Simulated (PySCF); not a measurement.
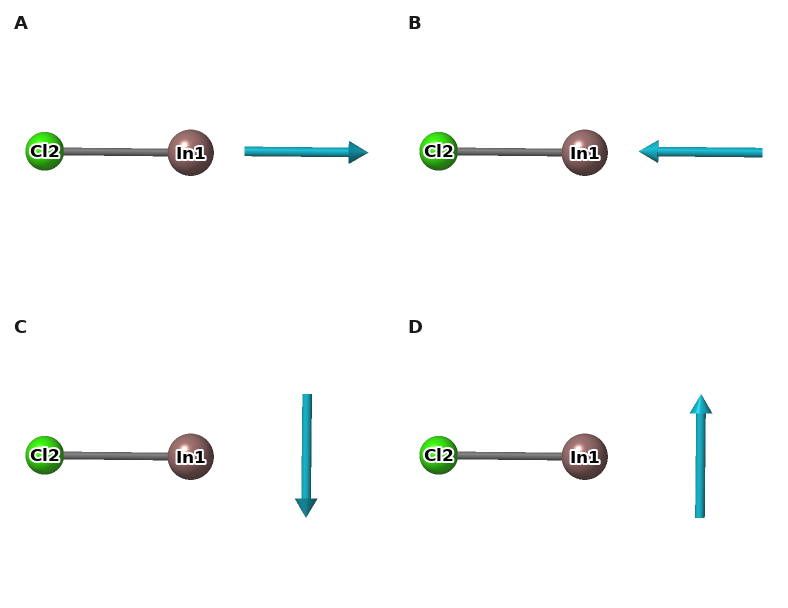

The same molecule four times, each with an arrow. The computed structure is the end point of a B3LYP/def2-TZVP with core potentials optimisation. Method: RKS-based B3LYP, In def2-TZVP with ECP28, Cl def2-TZVP; scalar-relativistic core potentials; density fitting (PySCF 2.14.0).

Question: Which arrow points along the dipole moment, from the negative to the positive end?

Answer: A. The dipole moment is 3.68 D; it points from the side of Cl2 to the side of In1 (the outermost atoms at the two ends).

Timing: the PySCF run behind this (2 atoms in its input) needed 7.6 s (wall time) on 2 threads of Arm Neoverse V2. The host was shared with other jobs, which can slow a run.
